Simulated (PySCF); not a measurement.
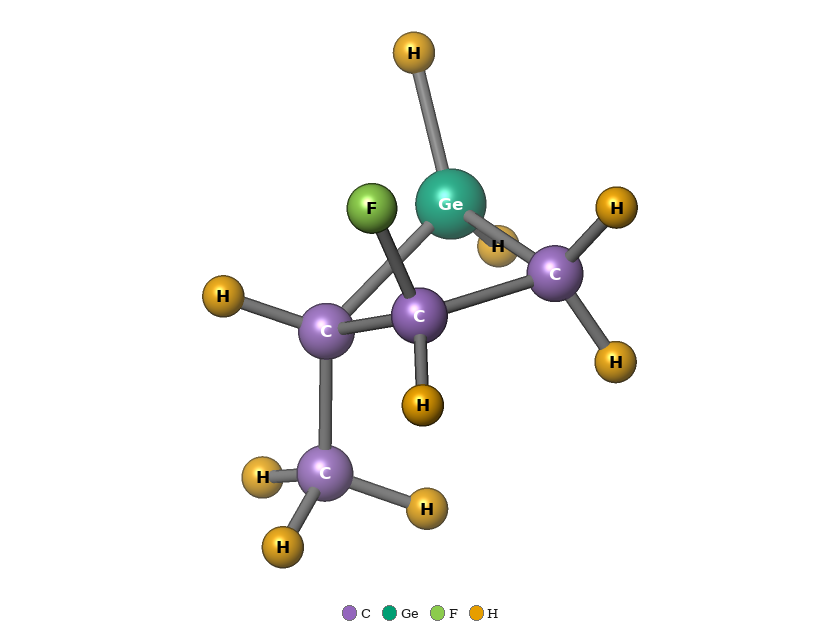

Atoms fade into the background with distance from the viewer. Computed geometry: PBE0-D3(BJ)/def2-SVP optimisation. No frequency run is at hand to confirm it as a minimum.

**List the symmetry elements and name the point group.**

It has no symmetry element but the identity, so the point group is C1. The group has 1 operation. The geometry is chiral, and symmetry allows a dipole moment.

Cost: the PBE0-D3(BJ)/def2-SVP geometry optimisation behind this (15 atoms in its input) took 2.6 min on one thread of Arm Neoverse N1, with a peak memory of 0.6 GiB. The host was shared with other jobs.
